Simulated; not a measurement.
# PdPt3Se8: one candidate of a structure search

The task: take a trial cell of PdPt3Se8 to zero force and stress, then test the end with a random kick.

Method: DFT PBE, scalar-relativistic, plane waves, PAW.

### 1 The structure to begin with

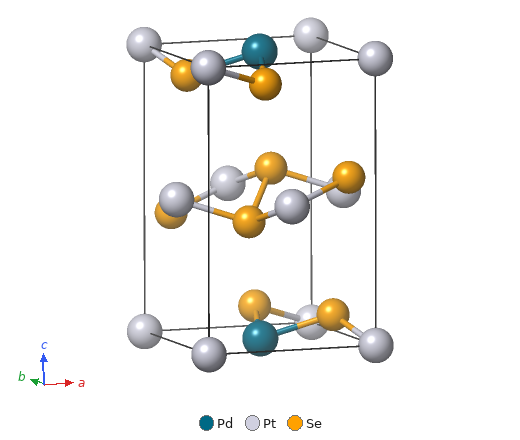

Start, viewed slightly off an axis; palladium blue, platinum light grey, selenium orange. Atoms on the faces are drawn again on the opposite ones.

As a file:

```xyz
12
Lattice="5.7512 0.0000 0.0000 0.0031 5.9138 0.0000 0.0374 0.0589 9.3333" Properties=species:S:1:pos:R:3 pbc="T T T"
Pd    2.8771    2.9569    0.0000
Pt    0.0000    0.0000    0.0000
Pt    2.8943    0.0295    4.6666
Pt    0.0203    2.9863    4.6666
Se    5.1204    0.7498    5.4137
Se    3.5291    5.2042    0.7421
Se    2.2452    2.2657    3.9199
Se    0.6736    3.7344    8.5847
Se    0.6712    5.2229    3.9196
Se    2.2626    0.7685    8.5911
Se    3.5464    3.7070    5.4134
Se    5.1181    2.2383    0.7486
```

The start is the relaxed end of an invented cell (made as: elements ordered on the sites of the PdSe2 type, Pt/Pd on Pd (P-1, No. 2)), taken up again for a closer look.

### 2 Probe: one point on a coarse mesh

Contents of input.yaml:

```yaml
crystal:
  lattice:
    - [5.7511567, 0.0, 0.0]
    - [0.0031189, 5.913774, 0.0]
    - [0.0373824, 0.0589118, 9.3332867]
  atoms:
    - { symbol: Pd, position: [0.5, 0.5, 0.0] }
    - { symbol: Pt, position: [0.0, 0.0, 0.0] }
    - { symbol: Pt, position: [0.5, 0.0, 0.5] }
    - { symbol: Pt, position: [0.0, 0.5, 0.5] }
    - { symbol: Se, position: [0.886498, 0.121011, 0.580041] }
    - { symbol: Se, position: [0.612635, 0.879217, 0.079516] }
    - { symbol: Se, position: [0.387462, 0.378936, 0.419995] }
    - { symbol: Se, position: [0.110802, 0.622313, 0.919796] }
    - { symbol: Se, position: [0.113502, 0.878989, 0.419959] }
    - { symbol: Se, position: [0.387365, 0.120783, 0.920484] }
    - { symbol: Se, position: [0.612538, 0.621064, 0.580005] }
    - { symbol: Se, position: [0.889198, 0.377687, 0.080204] }
basis:
  ecutwfc: 420
kpoints:
  mp_grid: { grid: [4, 4, 2] }
hamiltonian:
  xc: pbe
scf:
  occupations: { method: gaussian, width: 0.1 }
  lower_state_search: "off"
output:
  forces: true
  stress: true
  eigenvalues: true
```

The run is started by

```
> dft run input.yaml --threads 4 --pin off --max-ram 8192MiB --backend cpu --events-out ev --progress --plain --runs-dir out
```

Log, cut to the lines that bear on the results:

```text
Warning: RAYON_NUM_THREADS=4 ignored (pool sized by the plan → 4); use --threads N
[...]
Pseudopotentials: kind: paw
Pseudopotential: Pd, paw, valence charge 18, recommended cutoff 420 eV (normal), Pd.paw
Pseudopotential: Pt, paw, valence charge 18, recommended cutoff 420 eV (normal), Pt.paw
Pseudopotential: Se, paw, valence charge 16, recommended cutoff 420 eV (normal), Se.paw
Functional definition: PBE
[...]
Crystal: 12 atoms, lattice volume = 317.435 Å³
Basis set: ecut = 420 eV, 6211 PW (Γ), exchange–correlation on 80×80×128 points (8 copies of the dense FFT grid, shifted against one another)
Bands: 120, of which v1, the nominal top of the filled ones, is band 100 counted from 1 (99 counted from 0)
[...]
E sigma→0 (E₀):  -88298.092226 eV
Fermi energy:    8.672314 eV
[...]
--- Forces (eV/Å), atoms counted from 1 ---
  atom   1  Pd     0.00000000     0.00000000     0.00000000
  atom   2  Pt     0.00000000     0.00000000     0.00000000
  atom   3  Pt     0.00000000     0.00000000     0.00000000
  atom   4  Pt     0.00000000     0.00000000     0.00000000
  atom   5  Se     0.00091079    -0.00287041    -0.00026918
  atom   6  Se    -0.00004561     0.00048024     0.00026186
  atom   7  Se     0.00009561     0.00166377    -0.00075911
  atom   8  Se     0.00255285    -0.00110719    -0.00133499
[...]
--- Stress (GPa, compression-positive) ---
        0.009216      -0.002233      -0.001963
       -0.002233       0.018606       0.002469
       -0.001963       0.002469       0.019515
  P = ⅓ Tr σ = 0.0158 GPa (0.158 kbar)
--- Band table (eV; the first three rows and the last of 20) ---
[...]
```

Run time: 5.4 s. Hardware: 4 threads of Intel Xeon 6975P-C (Granite Rapids), shared host; peak memory 1.4 GiB.

From the probe: pressure 0.0 GPa, largest force 0.00 eV/Å, gap on this mesh 1.11 eV. The relaxation goes to the converged mesh at once.

[end of part 1 of 4]
